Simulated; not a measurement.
# Cs2B3: from a guess to a relaxed structure, part 2 of 3

Aim: relax a trial structure of Cs2B3 and see where it ends.

DFT PBE, scalar-relativistic, plane waves, PAW.

### 3 Coarse relaxation

input.yaml reads:

```yaml
crystal:
  lattice:
    - [6.10361402, 0.0, 0.0]
    - [-3.05180701, 5.2858848, 0.0]
    - [0.0, 0.0, 6.61077399]
  atoms:
    - { symbol: Cs, position: [0.33333333, 0.66666667, 0.0] }
    - { symbol: Cs, position: [0.66666667, 0.33333333, 0.0] }
    - { symbol: Cs, position: [0.0, 0.0, 0.5] }
    - { symbol: Cs, position: [0.0, 0.0, 0.0] }
    - { symbol: B, position: [0.5, 0.0, 0.66748691] }
    - { symbol: B, position: [0.0, 0.5, 0.66748691] }
    - { symbol: B, position: [0.5, 0.5, 0.66748691] }
    - { symbol: B, position: [0.0, 0.5, 0.33251309] }
    - { symbol: B, position: [0.5, 0.0, 0.33251309] }
    - { symbol: B, position: [0.5, 0.5, 0.33251309] }
basis:
  ecutwfc: 420
kpoints:
  mp_grid: { grid: [3, 3, 4] }
hamiltonian:
  xc: pbe
scf:
  occupations: { method: gaussian, width: 0.1 }
  lower_state_search: "off"
output:
  forces: true
  stress: true
  eigenvalues: true
relax:
  adjacent_minimum: "off"
  f_tol: 0.04
  max_steps: 70
  cell: { stress_tol: 0.4 }
```

The run is started by

```bash
dft run input.yaml --threads 1 --pin off --max-ram 2560MiB --backend cpu --events-out ev --progress --plain --runs-dir out
```

Log:

```text
Warning: RAYON_NUM_THREADS=1 ignored (pool sized by the plan → 1); use --threads N
Engine: dft, x86_64-unknown-linux-gnu
Pseudopotentials: kind: paw
Pseudopotential: Cs, paw, valence charge 9, recommended cutoff 420 eV (normal), Cs.paw
Pseudopotential: B, paw, valence charge 3, recommended cutoff 420 eV (normal), B.paw
Functional definition: PBE
  parameter kappa = 0.804
  parameter beta = 0.06672455060314922
  exchange = pbe_x(kappa = kappa, mu = beta*pi^2/3)
  correlation = pbe_c(beta = beta)
Crystal: 10 atoms, lattice volume = 213.283 Å³
Basis set: ecut = 420 eV, 4145 PW (Γ), exchange–correlation on 90×90×90 points (8 copies of the dense FFT grid, shifted against one another)
Bands: 37, of which v1, the nominal top of the filled ones, is band 27 counted from 1 (26 counted from 0)
Symmetry: 24 space group operations
Space group: P6/mmm (ITA 191), of the structure as read, at distance tolerance 6.0e-5 Å
k-points: 9 of 36
Non-local potential: Cs, projectors of the file, l = 0: 3, l = 1: 2, l = 2: 2, l = 3: 2
Non-local potential: B, projectors of the file, l = 0: 2, l = 1: 2, l = 2: 1
PAW form: soft (Blöchl's): semilocal exchange-correlation on the pseudo side does not see the compensation charge
PAW one-centre angular grid: Cs, 194 points (default); XC on 64 Gauss nodes
PAW one-centre angular grid: B, 110 points (default); XC on 64 Gauss nodes
Initial density: superposition of atomic densities (neutral atoms: chi_scale 0, normalization atom), corrected by the library's trained network
Initial wavefunctions: pseudopotential atomic-orbital guess
Functional: x = pbe(κ = 0.804, μ = 0.2195149727645171), c = pbe(β = 0.06672455060314922)
SCF iter   1: F=—  HF=-23595.169049 eV  |F-HF|=—  |Δ(HF+E_count)|=         —  Δρ=3.81e-3  dr2=9.09e-2  ethr=1.77e-3  ⟨swp⟩=10.3  Hψ=1871  notcnv=0
preconditioner: auto → Kerker (q_TF=auto, 2.170 Å⁻¹)  [metal: Δε(μ)=0.018 eV  Ē_g=7.898 eV  σ=0.100 eV  W_gap=0.10  n_scr=28 (ndim 8)  ℏωp=17.2 eV  f_vac=0.000  D(μ)=11.20/eV (n_scr^D=96)]
SCF iter   2: F=—  HF=-23595.162445 eV  |F-HF|=—  |Δ(HF+E_count)|=   6.60e-3  Δρ=2.18e-3  dr2=3.94e-2  ethr=1.68e-4  ⟨swp⟩=1.0  Hψ=405  notcnv=0
SCF iter   3: F=—  HF=-23595.155878 eV  |F-HF|=—  |Δ(HF+E_count)|=   6.57e-3  Δρ=5.24e-4  dr2=1.62e-3  ethr=7.29e-5  ⟨swp⟩=2.0  Hψ=408  notcnv=0
SCF iter   4: F=—  HF=-23595.155619 eV  |F-HF|=—  |Δ(HF+E_count)|=   2.60e-4  Δρ=1.27e-4  dr2=9.26e-5  ethr=2.99e-6  ⟨swp⟩=2.3  Hψ=509  notcnv=0
SCF iter   5: F=—  HF=-23595.155608 eV  |F-HF|=—  |Δ(HF+E_count)|=   1.09e-5  Δρ=3.74e-5  dr2=4.16e-6  ethr=1.71e-7  ⟨swp⟩=2.1  Hψ=483  notcnv=0
SCF iter   6: F=—  HF=-23595.155608 eV  |F-HF|=—  |Δ(HF+E_count)|=   8.17e-7  Δρ=8.32e-6  dr2=2.25e-7  ethr=7.71e-9  ⟨swp⟩=2.0  Hψ=539  notcnv=0
SCF iter   7: F=-23595.155609 eV  HF=-23595.155609 eV  |F-HF|=1.26e-9  |Δ(HF+E_count)|=   5.58e-8  Δρ=1.74e-6  dr2=8.93e-9  ethr=1.85e-10  ⟨swp⟩=10.4  Hψ=1538  notcnv=0
SCF 1 converged in 7 iterations: F = -23595.155609 eV  dr2 = 8.93e-9
relax step   1: F+E_penalty+E_count = -23595.15560854 eV  Δ(F+E_penalty+E_count) = +0.000e0 eV  max|allowed force component| = 3.526e0 eV/Å  Δτ_max = 0.0000 Å  P = +4.755 GPa  Ω = 213.283 Å³  (7 SCF iters, dr2 threshold 1.00e-7 eV, accepted)
Crystal: 10 atoms, lattice volume = 224.138 Å³
Basis set: ecut = 420 eV, 4433 PW (Γ), exchange–correlation on 90×90×90 points (8 copies of the dense FFT grid, shifted against one another)
Initial density: handed on by an earlier stage of this run
Initial wavefunctions: those handed on with the density
iter 1 solved again at ethr=1.31e-3 eV; its pass at ethr=3.10e-3 eV (dr2=7.07e-1 eV) is discarded
SCF iter   1: F=—  HF=-23599.940150 eV  |F-HF|=—  |Δ(HF+E_count)|=         —  Δρ=1.54e-2  dr2=7.17e-1  ethr=1.31e-3  ⟨swp⟩=1.0  Hψ=1951  notcnv=0
preconditioner: auto → Kerker (q_TF=auto, 2.152 Å⁻¹)  [metal: Δε(μ)=0.070 eV  Ē_g=8.024 eV  σ=0.100 eV  W_gap=0.35  n_scr=28 (ndim 8)  ℏωp=16.8 eV  f_vac=0.000  D(μ)=7.04/eV (n_scr^D=58)]
SCF iter   2: F=—  HF=-23599.826379 eV  |F-HF|=—  |Δ(HF+E_count)|=   1.14e-1  Δρ=8.56e-3  dr2=2.66e-1  ethr=1.31e-3  ⟨swp⟩=2.0  Hψ=382  notcnv=0
SCF iter   3: F=—  HF=-23599.763537 eV  |F-HF|=—  |Δ(HF+E_count)|=   6.28e-2  Δρ=1.03e-3  dr2=8.98e-3  ethr=4.93e-4  ⟨swp⟩=2.1  Hψ=539  notcnv=0  defer=6
SCF iter   4: F=—  HF=-23599.761419 eV  |F-HF|=—  |Δ(HF+E_count)|=   2.12e-3  Δρ=3.63e-4  dr2=1.23e-3  ethr=1.66e-5  ⟨swp⟩=2.2  Hψ=585  notcnv=0  defer=6
SCF iter   5: F=—  HF=-23599.761138 eV  |F-HF|=—  |Δ(HF+E_count)|=   2.80e-4  Δρ=1.37e-4  dr2=9.97e-5  ethr=2.28e-6  ⟨swp⟩=2.0  Hψ=508  notcnv=0  defer=6
SCF iter   6: F=—  HF=-23599.761115 eV  |F-HF|=—  |Δ(HF+E_count)|=   2.37e-5  Δρ=3.26e-5  dr2=3.40e-6  ethr=1.85e-7  ⟨swp⟩=2.0  Hψ=539  notcnv=0  defer=7
SCF iter   7: F=-23599.761116 eV  HF=-23599.761116 eV  |F-HF|=6.83e-8  |Δ(HF+E_count)|=   1.02e-6  Δρ=7.65e-6  dr2=2.77e-7  ethr=1.85e-9  ⟨swp⟩=11.8  Hψ=1695  notcnv=0
the search or the solves at the SCF's close seem to have found levels that the self-consistency loop had missed (the run counts 1). By its estimate they hold under 1e-12 electrons; where the run keeps them, the occupations were computed again with them
SCF 2 converged in 7 iterations: F = -23599.761116 eV  dr2 = 2.77e-7
relax step   2: F+E_penalty+E_count = -23599.76111568 eV  Δ(F+E_penalty+E_count) = -4.606e0 eV  max|allowed force component| = 3.361e0 eV/Å  Δτ_max = 0.1949 Å  P = +2.401 GPa  Ω = 224.138 Å³  energy of the carried Pulay correction = -2.687e-3 eV  (7 SCF iters, dr2 threshold 1.00e-6 eV, accepted)
Crystal: 10 atoms, lattice volume = 226.731 Å³
Basis set: ecut = 420 eV, 4451 PW (Γ), exchange–correlation on 90×90×90 points (8 copies of the dense FFT grid, shifted against one another)
SCF iter   1: F=—  HF=-23601.500502 eV  |F-HF|=—  |Δ(HF+E_count)|=         —  Δρ=2.82e-2  dr2=2.66e0  ethr=3.10e-3  ⟨swp⟩=8.6  Hψ=1529  notcnv=0
preconditioner: auto → Kerker (q_TF=auto, 2.148 Å⁻¹)  [metal: Δε(μ)=0.079 eV  Ē_g=8.234 eV  σ=0.100 eV  W_gap=0.41  n_scr=28 (ndim 8)  ℏωp=16.7 eV  f_vac=0.000  D(μ)=8.07/eV (n_scr^D=70)]
SCF iter   2: F=—  HF=-23600.991013 eV  |F-HF|=—  |Δ(HF+E_count)|=   5.09e-1  Δρ=1.51e-2  dr2=8.75e-1  ethr=3.10e-3  ⟨swp⟩=2.0  Hψ=462  notcnv=0  defer=7
preconditioner: auto → Resta (q_TF=auto, 2.148 Å⁻¹)  ε∞=5.1  [insulator: Δε(μ)=0.175 eV  Ē_g=8.219 eV  σ=0.100 eV  W_gap=0.53  n_scr=28 (ndim 8)  ℏωp=16.7 eV  f_vac=0.000  D(μ)=8.94/eV (n_scr^D=70)  ε∞_Penn≈5.1]
SCF iter   3: F=—  HF=-23600.773343 eV  |F-HF|=—  |Δ(HF+E_count)|=   2.18e-1  Δρ=1.70e-3  dr2=1.01e-2  ethr=1.62e-3  ⟨swp⟩=2.6  Hψ=494  notcnv=0  defer=13
SCF iter   4: F=—  HF=-23600.770753 eV  |F-HF|=—  |Δ(HF+E_count)|=   2.59e-3  Δρ=4.92e-4  dr2=1.12e-3  ethr=1.88e-5  ⟨swp⟩=2.3  Hψ=678  notcnv=0  defer=17
SCF iter   5: F=—  HF=-23600.770533 eV  |F-HF|=—  |Δ(HF+E_count)|=   2.19e-4  Δρ=1.64e-4  dr2=7.67e-5  ethr=2.06e-6  ⟨swp⟩=2.1  Hψ=429  notcnv=0  defer=17
SCF iter   6: F=—  HF=-23600.770499 eV  |F-HF|=—  |Δ(HF+E_count)|=   3.37e-5  Δρ=4.20e-5  dr2=4.47e-6  ethr=1.42e-7  ⟨swp⟩=2.0  Hψ=525  notcnv=0  defer=17
SCF iter   7: F=-23600.770499 eV  HF=-23600.770499 eV  |F-HF|=4.40e-8  |Δ(HF+E_count)|=   4.43e-7  Δρ=7.71e-6  dr2=1.52e-7  ethr=1.85e-9  ⟨swp⟩=11.2  Hψ=1684  notcnv=0
SCF 3 converged in 7 iterations: F = -23600.770499 eV  dr2 = 1.52e-7
relax step   3: F+E_penalty+E_count = -23600.77049891 eV  Δ(F+E_penalty+E_count) = -1.009e0 eV  max|allowed force component| = 4.004e0 eV/Å  Δτ_max = 0.1907 Å  P = +8.714 GPa  Ω = 226.731 Å³  energy of the carried Pulay correction = -3.309e-3 eV  (7 SCF iters, dr2 threshold 1.00e-6 eV, accepted)
[... 12 lines left out ...]
relax step   4: F+E_penalty+E_count = -23601.94898652 eV  Δ(F+E_penalty+E_count) = -1.178e0 eV  max|allowed force component| = 1.584e0 eV/Å  Δτ_max = 0.0025 Å  P = +2.430 GPa  Ω = 260.618 Å³  energy of the carried Pulay correction = -1.082e-2 eV  (7 SCF iters, dr2 threshold 1.00e-6 eV, accepted)
[... 11 lines left out ...]
relax step   5: F+E_penalty+E_count = -23602.16570343 eV  Δ(F+E_penalty+E_count) = -2.167e-1 eV  max|allowed force component| = 2.330e-1 eV/Å  Δτ_max = 0.0100 Å  P = +0.524 GPa  Ω = 267.027 Å³  energy of the carried Pulay correction = -1.212e-2 eV  (6 SCF iters, dr2 threshold 1.00e-6 eV, accepted)
[... 11 lines left out ...]
relax step   6: F+E_penalty+E_count = -23602.17914457 eV  Δ(F+E_penalty+E_count) = -1.344e-2 eV  max|allowed force component| = 3.031e-3 eV/Å  Δτ_max = 0.0030 Å  P = +0.008 GPa  Ω = 268.687 Å³  energy of the carried Pulay correction = -1.245e-2 eV  (6 SCF iters, dr2 threshold 1.00e-6 eV, accepted)
Basis set: ecut = 420 eV, 5257 PW (Γ), exchange–correlation on 90×90×100 points (8 copies of the dense FFT grid, shifted against one another)
Initial wavefunctions: pseudopotential atomic-orbital guess (no wavefunctions were taken with the density)
iter 1 solved again at ethr=2.29e-7 eV; its pass at ethr=3.10e-3 eV (dr2=1.24e-4 eV) is discarded
SCF iter   1: F=—  HF=-23602.219049 eV  |F-HF|=—  |Δ(HF+E_count)|=         —  Δρ=3.47e-4  dr2=4.50e-5  ethr=2.29e-7  ⟨swp⟩=3.8  Hψ=2955  notcnv=0
preconditioner: auto → Kerker (q_TF=auto, 2.088 Å⁻¹)  [metal: Δε(μ)=0.097 eV  Ē_g=8.091 eV  σ=0.100 eV  W_gap=0.44  n_scr=40 (ndim 8)  ℏωp=15.4 eV  f_vac=0.000  D(μ)=8.54/eV (n_scr^D=70)]
SCF iter   2: F=—  HF=-23602.219362 eV  |F-HF|=—  |Δ(HF+E_count)|=   3.13e-4  Δρ=1.87e-4  dr2=1.16e-5  ethr=8.33e-8  ⟨swp⟩=2.0  Hψ=438  notcnv=0
SCF iter   3: F=—  HF=-23602.219487 eV  |F-HF|=—  |Δ(HF+E_count)|=   1.25e-4  Δρ=1.28e-5  dr2=1.86e-7  ethr=2.15e-8  ⟨swp⟩=2.0  Hψ=497  notcnv=0
SCF iter   4: F=—  HF=-23602.219375 eV  |F-HF|=—  |Δ(HF+E_count)|=   1.12e-4  Δρ=1.02e-6  dr2=6.42e-9  ethr=1.19e-11  ⟨swp⟩=8.2  Hψ=1907  notcnv=0
iter 5 did not close the SCF: its close was put off for the readings that it lacked (scf_convergence_deferred on its scf_iter line)
SCF iter   5: F=-23602.219375 eV  HF=-23602.219375 eV  |F-HF|=9.46e-10  |Δ(HF+E_count)|=  5.86e-10  Δρ=3.51e-7  dr2=1.58e-9  ethr=1.19e-11  ⟨swp⟩=2.6  Hψ=541  notcnv=0
SCF iter   6: F=-23602.219375 eV  HF=-23602.219375 eV  |F-HF|=1.86e-10  |Δ(HF+E_count)|=  2.66e-10  Δρ=1.16e-7  dr2=2.62e-10  ethr=2.93e-12  ⟨swp⟩=2.1  Hψ=1082  notcnv=0
SCF 7 converged in 6 iterations: F = -23602.219375 eV  dr2 = 2.62e-10
relax step   7: F+E_penalty+E_count = -23602.21937523 eV  Δ(F+E_penalty+E_count) = -4.023e-2 eV  max|allowed force component| = 8.329e-3 eV/Å  Δτ_max = 0.0000 Å  P = +0.165 GPa  Ω = 268.687 Å³  stress off target by 1.77e-1 GPa  SCF on the basis re-selected at this cell (its energy is not comparable with the rows above)  (6 SCF iters)
basis re-selected at this cell: Δ(F+E_penalty+E_count) = -4.023e-2 eV, ΔP = +0.157 GPa vs the last step (what re-selecting the basis moved, of the pressure what is left beyond the Pulay correction that the steps carried, after the strain that the cell walked since its last selection, with what the two solves' SCF thresholds leave and, on support functions, any second-order correction that the steps lacked; it is no measure of the basis error at this ecutwfc). The dense FFT grid was sized anew with the basis: this SCF ran on 45×45×50 points, the steps before it on 45×45×45, so part of this shift can come from that change (see relax.cell in the input reference). This SCF's stress stands 1.77e-1 GPa from its target on what of the cell is left free (relax.cell.stress_tol is 4.00e-1 GPa) and its largest allowed force component is 8.33e-3 eV/Å (relax.f_tol is 4.00e-2 eV/Å): within both
SCF converged after 6 iterations
Free energy (F): -23602.219375 eV
Harris-Foulkes:  -23602.219375 eV  (|F-HF|=1.86e-10)
Internal energy: -23602.176660 eV  (E = F + TS)
E sigma→0 (E₀):  -23602.198017 eV
Entropy (-TS):   -0.042716 eV (-4.272 meV/atom)
Fermi energy:    5.588193 eV
--- Per-component energies (eV) ---
  E_band       = -170.046029
  E_kinetic    = 810.483775
  E_local      = -1027.974075  (includes V_loc(G=0)·N_el)
  E_nonlocal   = 205.855202
  E_hartree    = 325.778789
  E_xc         = -872.679277
  E_vxc        = -711.725701  (∫ρ·V_xc dr)
  E_paw        = -20737.656242  (= ΣΔE_a)
  E_vpaw       = -98.242835  (= ΣTr[D̂ρ^β])
  E_aug_tail   = -0.000017  (compensation charges beyond the density's cutoff)
  E_ewald      = -2305.984813
  E_smearing   = -0.042716  (= −TS)
  E_closure    = 0.000000  (closes the sum)
  Σ components = -23602.219375   (vs F -23602.219375, Δ=0.00e0)
--- Forces (eV/Å), atoms counted from 1 ---
  atom   1  Cs     0.00000000    -0.00000000     0.00000000
  atom   2  Cs     0.00000000     0.00000000     0.00000000
  atom   3  Cs     0.00000000    -0.00000000     0.00000000
  atom   4  Cs     0.00000000    -0.00000000     0.00000000
  atom   5  B      0.00000000     0.00000000     0.00832936
  atom   6  B      0.00000000     0.00000000     0.00832936
  atom   7  B     -0.00000000     0.00000000     0.00832936
  atom   8  B      0.00000000     0.00000000    -0.00832936
  atom   9  B      0.00000000     0.00000000    -0.00832936
  atom  10  B     -0.00000000     0.00000000    -0.00832936
  max |Σ_I F_I| component: 1.73e-18 eV/Å
--- Stress (GPa, compression-positive) ---
        0.177472       0.000000       0.000000
        0.000000       0.177472       0.000000
        0.000000       0.000000       0.139299
  P = ⅓ Tr σ = 0.1647 GPa (1.647 kbar)
--- Band table (eV; the first three rows and the last of 9) ---
  k-point 0: bands = ["-18.4186", "-16.9080", "-16.6504", "-15.5832", "-5.5528", "-5.5528", "-5.4303", "-4.5267", "-4.5267", "-3.6542", "-3.1874", "-3.1289", "-3.1289", "-2.6569", "-2.5852", "-2.5852", "-2.5129", "-1.2164", "-1.2164", "2.9963", "3.3002", "3.6645", "3.6645", "4.1495", "5.1278", "5.1278", "6.0578", "6.0578", "6.2561", "6.2561", "7.0419", "7.0675", "8.0254", "8.0987", "8.0987", "8.2633", "9.4643"]
  k-point 1: bands = ["-18.4172", "-16.9080", "-16.6504", "-15.5878", "-5.5504", "-5.5504", "-5.3114", "-4.5239", "-4.5239", "-3.7500", "-3.1944", "-3.1286", "-3.1286", "-2.7479", "-2.5941", "-2.5941", "-2.4623", "-1.2371", "-1.2371", "2.4541", "3.4304", "3.8718", "3.8718", "4.8286", "5.0368", "5.0368", "5.7319", "5.7319", "6.6340", "6.6340", "6.9539", "7.0483", "7.5118", "8.0945", "8.0945", "8.9134", "9.2727"]
  k-point 2: bands = ["-18.4159", "-16.9079", "-16.6504", "-15.5924", "-5.5480", "-5.5480", "-5.1739", "-4.5212", "-4.5212", "-3.8247", "-3.2013", "-3.1283", "-3.1283", "-2.9785", "-2.6030", "-2.6030", "-2.3003", "-1.2575", "-1.2575", "2.0910", "3.5783", "4.1659", "4.1659", "4.9690", "4.9690", "5.3308", "5.3308", "5.3931", "6.7638", "7.0546", "7.0677", "7.1783", "7.1783", "8.0869", "8.0869", "8.5124", "8.5124"]
  k-point 8: bands = ["-18.3968", "-16.7985", "-16.7985", "-15.5909", "-5.5411", "-5.5411", "-5.1326", "-4.6442", "-3.6695", "-3.6695", "-3.6678", "-3.6678", "-3.2395", "-2.9561", "-2.9548", "-2.9548", "-1.2649", "-1.0893", "-1.0893", "2.7471", "2.7471", "4.1164", "4.3357", "4.7005", "4.7005", "5.1697", "5.1697", "5.6773", "6.4264", "6.4264", "6.6904", "6.9729", "6.9729", "7.1574", "8.5296", "8.5296", "9.2242"]
--- Relaxed structure (6 steps of the walk, 6 accepted, 1 SCFs on fresh bases) ---
  F+E_penalty+E_count = -23602.21937523 eV   max|allowed force component| = 8.329e-3 eV/Å   (the final SCF, on the basis selected at the relaxed cell)
  cell:  # Å, volume = 268.6868 Å³
    - [6.514050102719989, -6.558239477999637e-35, 0.0]
    - [-3.2570250513599945, 5.641332870480142, 0.0]
    - [0.0, 0.0, 7.311617145675307]
  atoms:
    - { symbol: Cs, position: [0.3333333333333333, 0.6666666666666666, 4.3297407227829495e-19] }
    - { symbol: Cs, position: [0.6666666666666666, 0.3333333333333333, 4.3297407227829495e-19] }
    - { symbol: Cs, position: [-2.636884216231598e-35, -2.0362039946732744e-35, 0.5] }
    - { symbol: Cs, position: [1.1300830055531888e-35, 2.3094690228493708e-35, 4.3297407227829495e-19] }
    - { symbol: B, position: [0.5, 3.2962594023741635e-35, 0.6105901510569247] }
    - { symbol: B, position: [0.0, 0.5, 0.6105901510569247] }
    - { symbol: B, position: [0.5, 0.5, 0.6105901510569247] }
    - { symbol: B, position: [0.0, 0.5, 0.38940984894307545] }
    - { symbol: B, position: [0.5, 3.2962594023741635e-35, 0.3894098489430755] }
    - { symbol: B, position: [0.5, 0.5, 0.38940984894307545] }
```

Wall time 2.1 min (1 thread of Intel Xeon at 2.50GHz (Skylake/Cascade Lake), shared host); peak memory 0.52 GiB.

The steps of the relaxation:

| step | E - E(step 1) (eV/cell) | largest force component (eV/Å) | pressure (GPa) | volume (Å³) |
| --- | --- | --- | --- | --- |
| 1 | 0.0000 | 3.5265 | 4.76 | 213.28 |
| 2 | -4.6055 | 3.3612 | 2.40 | 224.14 |
| 3 | -5.6149 | 4.0040 | 8.71 | 226.73 |
| 4 | -6.7934 | 1.5842 | 2.43 | 260.62 |
| 5 | -7.0101 | 0.2330 | 0.52 | 267.03 |
| 6 | -7.0235 | 0.0030 | 0.01 | 268.69 |
| 7 | -7.0638 | 0.0083 | 0.16 | 268.69 |

Step 1 is the start. Step 7 repeats the geometry before it on a plane-wave basis chosen anew for that cell, so its energy need not be comparable with the rows above.

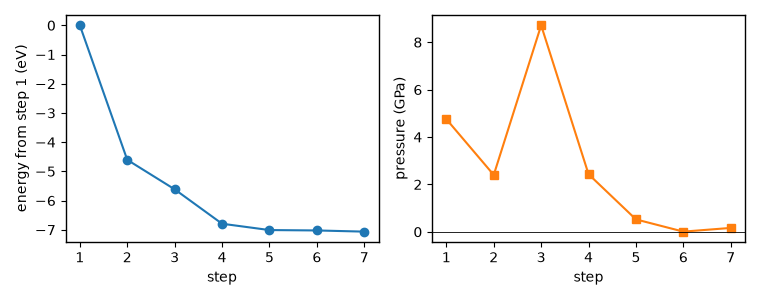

Energy and pressure along the relaxation.

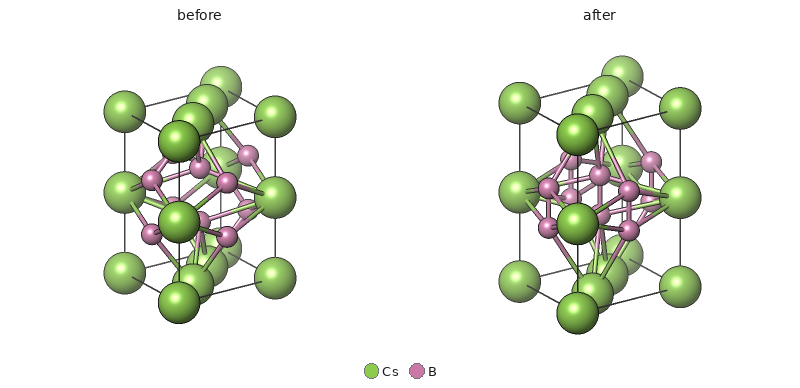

The structure before (left) and after (right) the relaxation, drawn at the same scale.

|  | before | after | change |
| --- | --- | --- | --- |
| a (Å) | 6.104 | 6.514 | +6.7 % |
| b (Å) | 6.104 | 6.514 | +6.7 % |
| c (Å) | 6.611 | 7.312 | +10.6 % |
| volume (Å³/atom) | 21.33 | 26.87 | +26.0 % |
| shortest distance (Å) | 2.214 | 1.617 | -27.0 % |
| space group (0.01 Å) | P6/mmm | P6/mmm | same |

Forces and stress were held to the start's 24 operations: a distortion of lower symmetry was not tested.

(Continued in part 3 of 3.)
